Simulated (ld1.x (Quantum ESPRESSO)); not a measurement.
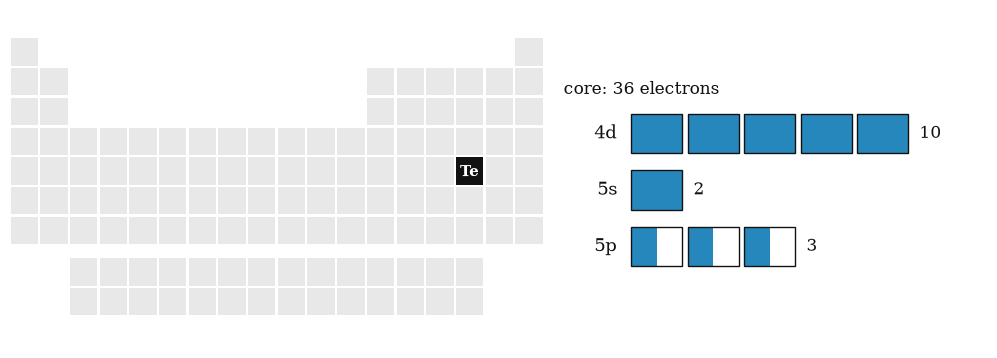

*Left, the place of tellurium in the periodic table; right, the valence shells of the reference configuration: a box for each of the 2l + 1 orbitals, shaded by the share of the shell that is filled, with the electron count at the right. The shells are those of the unaltered input.*

# Pseudopotential generation, with input and output: Te

System: tellurium (Te, Z = 52), core [Kr], reference valence 4d10 5s2 5p3 (an ion of charge +1), valence charge 16. (This line and the method describe the unaltered input from which the odd one was made.)
Method: TM potential, PBEsol, scalar-relativistic, made with ld1.x (Quantum ESPRESSO) 7.5.

**Input file**
```
 &input
   title='Te', zed=52., rel=1, dft='PBESOL', iswitch=3, dx=0.03,
   config='[Kr] 4d10 5s2 5p3',
   nld=3, rlderiv=1.90, eminld=-6.0, emaxld=5.0, deld=0.02
 /
 &inputp
   pseudotype=2, tm=.true., lloc=2,
   nlcc=.false.,
   file_pseudopw='Te.UPF', file_wfcaegen='ae.wfc', file_wfcncgen='nc.wfc', file_beta='beta', file_chi='chi'
 /
3
5S  1  0   2.00   0.00  1.60  1.60  0.0
5P  2  1   3.00   0.00  1.75  1.75  0.0
4D  3  2  10.00   0.00  1.15  1.15  0.0
 &test
   configts(1)='4d10 5s2 5p3'
 /
```

Command:
```bash
ld1.x < Te.in > Te.out
```

**Output**
```
     Program LD1 v.7.5
     --------------------------- All-electron run ----------------------------

     Te
     scalar relativistic calculation

     atomic number is 52.00
     dft =PBESOL   lsd =0 sic =0 latt =0  beta=0.20 tr2=1.0E-14
     Exchange-correlation= PBESOL
                           (   1   4  10   8   0   0   0)
     mesh = 519 r(mesh) =  98.37201 a.u. xmin = -7.00 dx = 0.03000
     1 Ry =  13.60569312 eV, c = 137.03599908

     n l     nl                  e(Ry)          e(Ha)          e(eV)
     1 0     1S 1( 2.00)     -2324.2078     -1162.1039    -31622.4585
     2 0     2S 1( 2.00)      -357.0037      -178.5019     -4857.2830
     2 1     2P 1( 6.00)      -320.5976      -160.2988     -4361.9526
     3 0     3S 1( 2.00)       -71.5624       -35.7812      -973.6565
     3 1     3P 1( 6.00)       -59.7302       -29.8651      -812.6702
     4 0     4S 1( 2.00)       -12.7310        -6.3655      -173.2147
     4 1     4P 1( 6.00)        -9.0622        -4.5311      -123.2971
     3 2     3D 1(10.00)       -41.8285       -20.9143      -569.1058
     4 2     4D 1(10.00)        -3.7208        -1.8604       -50.6246
     5 0     5S 1( 2.00)        -1.7275        -0.8638       -23.5044
     5 1     5P 1( 3.00)        -1.0080        -0.5040       -13.7147

     final scf error:  2.7E-15 reached in  24 iterations

     Etot =  -13582.476590 Ry,   -6791.238295 Ha, -184799.008337 eV

     Ekin =   14230.303328 Ry,    7115.151664 Ha,  193613.140134 eV
     Encl =  -32829.773665 Ry,  -16414.886833 Ha, -446671.825785 eV
     Eh   =    5361.673622 Ry,    2680.836811 Ha,   72949.285928 eV
     Exc  =    -344.679876 Ry,    -172.339938 Ha,   -4689.608613 eV

     normalization and overlap integrals

     s(1S/1S) =  1.000000  <r> =   0.0278  <r2> =    0.0010  r(max) =   0.0179
     s(2S/2S) =  1.000000  <r> =   0.1199  <r2> =    0.0169  r(max) =   0.1022
     s(2P/2P) =  1.000000  <r> =   0.1048  <r2> =    0.0134  r(max) =   0.0804
     s(3S/3S) =  1.000000  <r> =   0.3223  <r2> =    0.1187  r(max) =   0.2919
     s(3P/3P) =  1.000000  <r> =   0.3204  <r2> =    0.1191  r(max) =   0.2833
     s(4S/4S) =  1.000000  <r> =   0.7646  <r2> =    0.6610  r(max) =   0.6968
     s(4P/4P) =  1.000000  <r> =   0.8211  <r2> =    0.7691  r(max) =   0.7399
     s(3D/3D) =  1.000000  <r> =   0.2969  <r2> =    0.1044  r(max) =   0.2366
     s(4D/4D) =  1.000000  <r> =   0.9711  <r2> =    1.1084  r(max) =   0.8096
     s(5S/5S) =  1.000000  <r> =   2.0293  <r2> =    4.6509  r(max) =   1.7661
     s(5P/5P) =  1.000000  <r> =   2.4746  <r2> =    6.9799  r(max) =   2.1144

     ------------------------ End of All-electron run ------------------------

     --------------------- Generating NC pseudopotential ---------------------

      Generating local pot.: lloc=2, matching radius rcloc =   1.1500

      Wfc   5S  rcut= 1.566  Using Troullier-Martins method

      Wfc   5P  rcut= 1.766  Using Troullier-Martins method

     ------------------- End of pseudopotential generation -------------------

     --------------------------- All-electron run ----------------------------

     Te
     scalar relativistic calculation

     atomic number is 52.00
     dft =PBESOL   lsd =0 sic =0 latt =0  beta=0.20 tr2=1.0E-14
     Exchange-correlation= PBESOL
                           (   1   4  10   8   0   0   0)
     mesh = 519 r(mesh) =  98.37201 a.u. xmin = -7.00 dx = 0.03000
     1 Ry =  13.60569312 eV, c = 137.03599908

     n l     nl                  e(Ry)          e(Ha)          e(eV)
     1 0     1S 1( 2.00)     -2324.2078     -1162.1039    -31622.4585
     2 0     2S 1( 2.00)      -357.0037      -178.5019     -4857.2830
     2 1     2P 1( 6.00)      -320.5976      -160.2988     -4361.9526
     3 0     3S 1( 2.00)       -71.5624       -35.7812      -973.6565
     3 1     3P 1( 6.00)       -59.7302       -29.8651      -812.6702
     4 0     4S 1( 2.00)       -12.7310        -6.3655      -173.2147
     4 1     4P 1( 6.00)        -9.0622        -4.5311      -123.2971
     3 2     3D 1(10.00)       -41.8285       -20.9143      -569.1058
     4 2     4D 1(10.00)        -3.7208        -1.8604       -50.6246
     5 0     5S 1( 2.00)        -1.7275        -0.8638       -23.5044
     5 1     5P 1( 3.00)        -1.0080        -0.5040       -13.7147

     final scf error:  2.7E-15 reached in  24 iterations

     Etot =  -13582.476590 Ry,   -6791.238295 Ha, -184799.008337 eV

     Ekin =   14230.303328 Ry,    7115.151664 Ha,  193613.140134 eV
     Encl =  -32829.773665 Ry,  -16414.886833 Ha, -446671.825785 eV
     Eh   =    5361.673622 Ry,    2680.836811 Ha,   72949.285928 eV
     Exc  =    -344.679876 Ry,    -172.339938 Ha,   -4689.608613 eV

     normalization and overlap integrals

     s(1S/1S) =  1.000000  <r> =   0.0278  <r2> =    0.0010  r(max) =   0.0179
     s(2S/2S) =  1.000000  <r> =   0.1199  <r2> =    0.0169  r(max) =   0.1022
     s(2P/2P) =  1.000000  <r> =   0.1048  <r2> =    0.0134  r(max) =   0.0804
     s(3S/3S) =  1.000000  <r> =   0.3223  <r2> =    0.1187  r(max) =   0.2919
     s(3P/3P) =  1.000000  <r> =   0.3204  <r2> =    0.1191  r(max) =   0.2833
     s(4S/4S) =  1.000000  <r> =   0.7646  <r2> =    0.6610  r(max) =   0.6968
     s(4P/4P) =  1.000000  <r> =   0.8211  <r2> =    0.7691  r(max) =   0.7399
     s(3D/3D) =  1.000000  <r> =   0.2969  <r2> =    0.1044  r(max) =   0.2366
     s(4D/4D) =  1.000000  <r> =   0.9711  <r2> =    1.1084  r(max) =   0.8096
     s(5S/5S) =  1.000000  <r> =   2.0293  <r2> =    4.6509  r(max) =   1.7661
     s(5P/5P) =  1.000000  <r> =   2.4746  <r2> =    6.9799  r(max) =   2.1144

     ------------------------ End of All-electron run ------------------------

     Computing logarithmic derivative in   1.90383
     Message from routine run_pseudo:
     Warning: convergence not achieved
     Computing logarithmic derivative in   1.90383
     Computing the partial wave expansion
     R is outside the sphere for l=    0 j= 0.00
     R is outside the sphere for l=    1 j= 0.00
       no projector for channel:   2

     ---------------------- Testing the pseudopotential ----------------------

     Te
     scalar relativistic calculation

     atomic number is 52.00   valence charge is 16.00
     dft =PBESOL   lsd =0 sic =0 latt =0  beta=0.20 tr2=1.0E-14
     mesh = 519 r(mesh) =  98.37201 xmin = -7.00 dx = 0.03000

     n l     nl             e AE (Ry)        e PS (Ry)    De AE-PS (Ry)
     3 2     4D   1(10.00)       -3.72084       -3.72089        0.00005
     1 0     5S   1( 2.00)       -1.72754       -1.72754       -0.00001
     2 1     5P   1( 3.00)       -1.00801       -1.00800       -0.00001

     eps = 3.3E-12  iter =201

     Etot =  -13582.476590 Ry,   -6791.238295 Ha, -184799.008337 eV
     Etotps =  -188.071607 Ry,     -94.035803 Ha,   -2558.844564 eV

     Ekin =     128.861478 Ry,      64.430739 Ha,    1753.249720 eV
     Encl =    -453.421696 Ry,    -226.710848 Ha,   -6169.116457 eV
     Ehrt =     150.268914 Ry,      75.134457 Ha,    2044.512736 eV
     Ecxc =     -19.106178 Ry,      -9.553089 Ha,    -259.952801 eV
     Epseu=       5.325876 Ry,       2.662938 Ha,      72.462238 eV

     ---------------------- End of pseudopotential test ----------------------
```

**What the run reported**

- outcome: generated
- hardware: 1 CPU thread, shared host

**What is odd here**

This input holds a deliberate oddity: mesh step dx=0.03. The program ran to the end. The all-electron total energy moves by −0.020 Ry against the unaltered input (−13582.4571 Ry), a numerical error of the setting. The pseudo-atom meets the occupied all-electron levels that the test lists within 0.00005 Ry. No test for ghost states or cutoffs was run on this potential, so its soundness isn't shown. Warnings of the program, in the generation or the tests: convergence not achieved.

Cost: of two timed runs behind this, the shorter took 0.4 s of wall time and the longer 7.7 s, on one thread (processor not recorded).
